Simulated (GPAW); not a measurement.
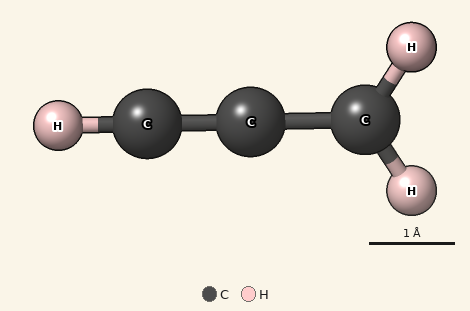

*The input geometry (ball-and-stick view, seen at a tilt).*

Bond lengths as drawn: C–C 1.22 to 1.35 Å and C–H 1.05 to 1.07 Å.

# C$_{3}$H$_{3}$: property calculation

- system: C$_{3}$H$_{3}$, multiplicity 2, SMILES C#C[CH2]
- method: HSE06/plane waves, UKS, scalar-relativistic datasets (GPAW 26.7.0)

The geometry comes from this level: GFN2-xTB.

## Input file (run.py)
```python
import numpy as np
from ase import Atoms
from ase.units import Debye
from gpaw import GPAW, PW

system = Atoms(["C", "C", "C", "H", "H", "H"],
    positions=[[ -1.242790,  -0.600410,  -0.579260],
               [ -0.230430,  -0.112270,  -0.106650],
               [  0.892220,   0.430790,   0.415890],
               [ -2.112640,  -1.020740,  -0.985480],
               [  1.808900,   0.441380,  -0.145140],
               [  0.884730,   0.861250,   1.400630]])
system.center(vacuum=4.5)
system.set_initial_magnetic_moments([0.333333, 0.333333, 0.333333, 0.0, 0.0, 0.0])

dft = GPAW(mode={"name": "pw", "ecut": 500},
           xc="HSE06",
           maxiter=100,
           symmetry="off",
           occupations={"name": "fermi-dirac", "width": 0.01, "fixmagmom": True},
           txt="-")
system.calc = dft

energy = system.get_potential_energy()
print(f"Energy = {energy:.5f} eV")
forces = system.get_forces()
print("Forces (eV/Ang)")
for symbol, f in zip(system.symbols, forces):
    print(f'{symbol:2} {f[0]:9.4f} {f[1]:9.4f} {f[2]:9.4f}')
dipole = system.get_dipole_moment() / Debye
print(f"Dipole: {np.linalg.norm(dipole):.3f} D")
print("Moments:", system.get_magnetic_moments().round(3))
```

Run as:
```bash
python3 -u run.py | tee run.out
```

## The program's output
```
__  _  _
 | _ |_)|_||  |
 |__||  | ||/\| - 26.7.0

units:  Angstrom and eV
cores:  1
OpenMP: False

Versions:
  Python: 3.12.14
  ASE:    3.29.0
  Numpy:  2.5.5
  Scipy:  1.18.1
  Libxc:  7.0.0

        _gpaw.cpython-312-x86_64-linux-gnu.so

Input parameters:
  mode=PW(ecut=500),
  maxiter=100,
  occupations=Occupations(name='fermi-dirac', width=0.01, fixmagmom=True),
  symmetry=Symmetry(point_group=False, time_reversal=False),
  xc=XC(name='HSE06')

Diagonalizing LCAO Hamiltonian
Converting LCAO to pw mode
        .-------------------------------.
       /|                               |
      / |                               |
     /  |                               |
    /   |                               |
   /    |                               |
  /     |                               |
 *      |                               |
 |      |               H               |
 |      |                               |
 |      |              C                |
 |      |           C     H             |
 |      |        C                      |
 |      |      H                        |
 |      .-------------------------------.
 |     /                               /
 |    /                               /
 |   /                               /
 |  /                               /
 | /                               /
 |/                               /
 *-------------------------------*

Atoms  # Å, Bohr magnetons
|   | symbol |        x |        y |        z |    initial magnetic moments |
|---|--------|----------|----------|----------|-----------------------------|
| 0 |      C | 5.369850 | 4.920330 | 4.906220 | ( 0.0000,  0.0000,  0.3333) |
| 1 |      C | 6.382210 | 5.408470 | 5.378830 | ( 0.0000,  0.0000,  0.3333) |
| 2 |      C | 7.504860 | 5.951530 | 5.901370 | ( 0.0000,  0.0000,  0.3333) |
| 3 |      H | 4.500000 | 4.500000 | 4.500000 | ( 0.0000,  0.0000,  0.0000) |
| 4 |      H | 8.421540 | 5.962120 | 5.340340 | ( 0.0000,  0.0000,  0.0000) |
| 5 |      H | 7.497370 | 6.381990 | 6.886110 | ( 0.0000,  0.0000,  0.0000) |

Unit cell  # Å
| periodic |         x |         y |         z |   lengths |    angles |
|----------|-----------|-----------|-----------|-----------|-----------|
|       no | 12.921540 |  0.000000 |  0.000000 | 12.921540 | 90.000000 |
|       no |  0.000000 | 10.881990 |  0.000000 | 10.881990 | 90.000000 |
|       no |  0.000000 |  0.000000 | 11.386110 | 11.386110 | 90.000000 |

Number of symmetries: 1
Symmetry operations  # r_c * U_cc + t_c -> r_c
|   | kind |            matrix            |
|---|------|------------------------------|
| 0 |  E   |  1, 0, 0,  0, 1, 0,  0, 0, 1 |

BZ-sampling:
  Number of BZ points: 1
  Number of IBZ points: 1

  Monkhorst-Pack size: [1, 1, 1]
  Monkhorst-Pack shift: [0, 0, 0]

K-points  # in reciprocal-cell coordinates
|   |                                coordinates |     weight |
|---|--------------------------------------------|------------|
| 0 | (  0.00000000,   0.00000000,   0.00000000) | 1.00000000 |

Plane wave coefficients: 20331
Cutoff: 500.0 eV

Spin-components: 2 (collinear spins)
Bands:           14
Projectors:      24
Spin-degeneracy: 1
Datatype:        float64

  Storage: CPU
  Wave functions: 9_108_288 bytes (9_108_288 per core)
  Projectors: 7_481_808 bytes (7_481_808 per core)

Parallelization:
  kpt:    1
  domain: 1
  band:   1

Density:
  Valence electrons: 15.0
  Components: 2
  Grid points: [70 60 60]
  Charge: 0.0  # |e|

Potential:
  Grid points: [70 60 60]

species:
  C:
    name:    Carbon
    Z:       6.0
    valence: 4
    core:    2
    charge:  0.0  # [|e|]
    file:    C.PBE.gz
    compensation charges:
      type: gauss
      rc: 0.20  # [Å]
      lmax: 2
    cutoffs:
      filter: 1.14  # [Å]
      core: 1.14  # [Å]
    projectors
    | kind |    occ | energy [eV] | rcut [Å] |
    |------|--------|-------------|----------|
    |   2s |  2.000 |     -13.751 |    0.635 |
    |   2p |  2.000 |      -5.284 |    0.635 |
    |    s |        |      13.461 |    0.635 |
    |    p |        |      21.927 |    0.635 |
    |    d |        |       0.000 |    0.635 |

    Using partial waves for C as LCAO basis

  H:
    name:    Hydrogen
    Z:       1.0
    valence: 1
    core:    0
    charge:  0.0  # [|e|]
    file:    H.PBE.gz
    compensation charges:
      type: gauss
      rc: 0.15  # [Å]
      lmax: 2
    cutoffs:
      filter: 0.85  # [Å]
      core: 0.53  # [Å]
    projectors
    | kind |    occ | energy [eV] | rcut [Å] |
    |------|--------|-------------|----------|
    |   1s |  1.000 |      -6.494 |    0.476 |
    |    s |        |      20.717 |    0.476 |
    |    p |        |       0.000 |    0.476 |

    Using partial waves for H as LCAO basis

Reference energy: -3120.354833  # eV

eigensolver:
  PPCG
  Converge bands: occupied
  niter=2

density mixing:
  MSR1-Mixer
  Pratt-step length: 0.05
  Maximum mixing coefficient: 0.75
  Old densities: 10
  SVD Regularization: 0.005
  Good broyden scale: 1.0
  Trust region scale: 1.0
  Backstep threshold: 4.0
  History deletion threshold: 6.0
  Fourier metric: weight=20.0, sigma=0.015

occupation numbers:
  Fixed magnetic moment: 1.000
  Fermi-Dirac:
    width: 0.0100  # eV

poisson solver:
  ecut: 4000.0  # eV

xc functional:
  name: HYB_GGA_XC_HSE06 with 2 nearest neighbor stencil

Initialization done in: 2.543 s

convergence criteria:
- Maximum [total energy] change in last 3 cyles: 0.0005 eV / valence electron
- Maximum integral of absolute [dens]ity change: 0.0001 electrons / valence electron
- Maximum integral of absolute [eigenst]ate change: 4e-08 eV^2 / valence electron
maximum number of iterations: 100

IBZ(<points: 1, symmetries: 1>)
Occupied bands: 8
Transforming wave functions from IBZ to BZ: 0.009 seconds
Distributing wave functions and iFFT-ing to real space: 0.040 seconds
SCF iterations
|iter     |     time |      energy | eigst |  dens |  magmom |
|---------|----------|-------------|-------|-------|---------|
|iter:   1| 00:00:07 | -145.654425 | +0.95 |       |  +0.9980|
|iter:   2| 00:00:16 |  -41.153822 | -0.55 | -0.45 |  +0.9981|
|iter:   3| 00:00:24 |  -38.159531 | -0.77 | -0.50 |  +0.9990|
|iter:   4| 00:00:33 |  -37.586158 | -0.84 | -0.82 |  +0.9997|
|iter:   5| 00:00:42 |  -37.633855 | -1.68 | -1.35 |  +0.9999|
|iter:   6| 00:00:50 |  -37.640781 | -2.87 | -1.68 |  +0.9999|
|iter:   7| 00:00:59 |  -37.642491 | -3.47 | -1.96 |  +1.0000|
|iter:   8| 00:01:08 |  -37.642963c| -3.90 | -2.39 |  +1.0000|
|iter:   9| 00:01:17 |  -37.643097c| -4.48 | -2.65 |  +1.0000|
|iter:  10| 00:01:25 |  -37.643217c| -4.18 | -2.86 |  +1.0000|
|iter:  11| 00:01:34 |  -37.643225c| -5.48 | -3.07 |  +1.0000|
|iter:  12| 00:01:43 |  -37.643236c| -4.94 | -3.33 |  +1.0000|
|iter:  13| 00:01:52 |  -37.643239c| -6.20 | -3.18 |  +1.0000|
|iter:  14| 00:02:01 |  -37.643237c| -6.36 | -3.45 |  +1.0000|
|iter:  15| 00:02:09 |  -37.643240c| -6.39 | -3.66 |  +1.0000|
|iter:  16| 00:02:18 |  -37.643240c| -7.14 | -4.05c|  +1.0000|
|iter:  17| 00:02:27 |  -37.643240c| -7.12 | -4.20c|  +1.0000|
|iter:  18| 00:02:36 |  -37.643240c| -8.01c| -4.58c|  +1.0000|

Converged in 18 steps
SCF loop duration: 153.375 s (8.521 s/step)
Energy contributions relative to reference atoms: (reference = -3120.354833)

Energy contributions:
  Kinetic:          34.497438
  Coulomb:         -36.955414
  Zero:              0.024369
  External:          0.000000
  Xc:               71.174883
  Entropy:          -0.000000
  Spinorbit:         0.000000
  Hybrid_Xc_Cc:       -71.180190
  Hybrid_Xc_Vc:        -3.190895
  Hybrid_Xc_Vv:       -32.013431
  ----------------------------
  Free energy:     -37.643240
  Extrapolated:    -37.643240

dipole moment: (0.024911, 0.012471, 0.011743)  # |e|*Ang

Total magnetic moment: (0.000000, 0.000000, 0.999999)

Local magnetic moments
|        x |        y |         z |
|----------|----------|-----------|
| 0.000000 | 0.000000 |  0.175435 |  # C    0
| 0.000000 | 0.000000 | -0.077009 |  # C    1
| 0.000000 | 0.000000 |  0.231266 |  # C    2
| 0.000000 | 0.000000 | -0.006220 |  # H    3
| 0.000000 | 0.000000 | -0.007670 |  # H    4
| 0.000000 | 0.000000 | -0.007668 |  # H    5

Fermi levels: -5.643, -2.797
Eigenvalues  # (at kpt = [0.000, 0.000, 0.000])
| band index |      eig [eV] | occ [0-1] |      eig [eV] | occ [0-1] |
|------------|---------------|-----------|---------------|-----------|
|          0 |       -21.749 |     1.000 |       -21.387 |     1.000 |
|          1 |       -19.353 |     1.000 |       -18.589 |     1.000 |
|          2 |       -14.701 |     1.000 |       -14.464 |     1.000 |
|          3 |       -12.879 |     1.000 |       -12.706 |     1.000 |
|          4 |       -12.247 |     1.000 |       -12.084 |     1.000 |
|          5 |        -9.346 |     1.000 |        -8.306 |     1.000 |
|          6 |        -7.508 |     1.000 |        -7.385 |     1.000 |
|          7 |        -5.788 |     1.000 |        -2.652 |     0.000 |
|          8 |        -0.316 |     0.000 |        -0.242 |     0.000 |
|          9 |         0.345 |     0.000 |         0.370 |     0.000 |
|         10 |         0.474 |     0.000 |         0.564 |     0.000 |
|         11 |         0.680 |     0.000 |         0.716 |     0.000 |
|         12 |         0.850 |     0.000 |         0.959 |     0.000 |
|         13 |         0.930 |     0.000 |         0.973 |     0.000 |

Gap: 3.137 eV
Transition (v -> c):
  (s=0, k=0, n=7, [0.00, 0.00, 0.00]) -> (s=1, k=0, n=7, [0.00, 0.00, 0.00])
No difference between direct/indirect transitions
vacuum-level: 0.183  # V
Energy = -37.64324 eV

Forces  # eV/Ang
|        x |        y |        z |
|----------|----------|----------|
|  0.40644 |  0.19388 |  0.19223 |  # C    0
| -0.28762 | -0.13580 | -0.14189 |  # C    1
|  0.15182 |  0.07540 |  0.07573 |  # C    2
| -0.55969 | -0.27136 | -0.26070 |  # H    3
|  0.25963 |  0.01349 | -0.13320 |  # H    4
|  0.02605 |  0.12427 |  0.26703 |  # H    5

Force computation time: 1.578  # s
Forces (eV/Ang)
C     0.4064    0.1939    0.1922
C    -0.2876   -0.1358   -0.1419
C     0.1518    0.0754    0.0757
H    -0.5597   -0.2714   -0.2607
H     0.2596    0.0135   -0.1332
H     0.0260    0.1243    0.2670
Dipole: 0.145 D
Moments: [ 0.175 -0.077  0.231 -0.006 -0.008 -0.008]
```

## Summary

```tsv
quantity	value
outcome	converged
energy relative to the program's reference atoms	−37.6432 eV
largest force	0.674 eV/Å
dipole moment	0.15 D
hardware	1 thread of Intel Xeon (Granite Rapids), 12 GiB of memory available, shared host
wall time	2.6 min
peak memory	0.84 GiB
```
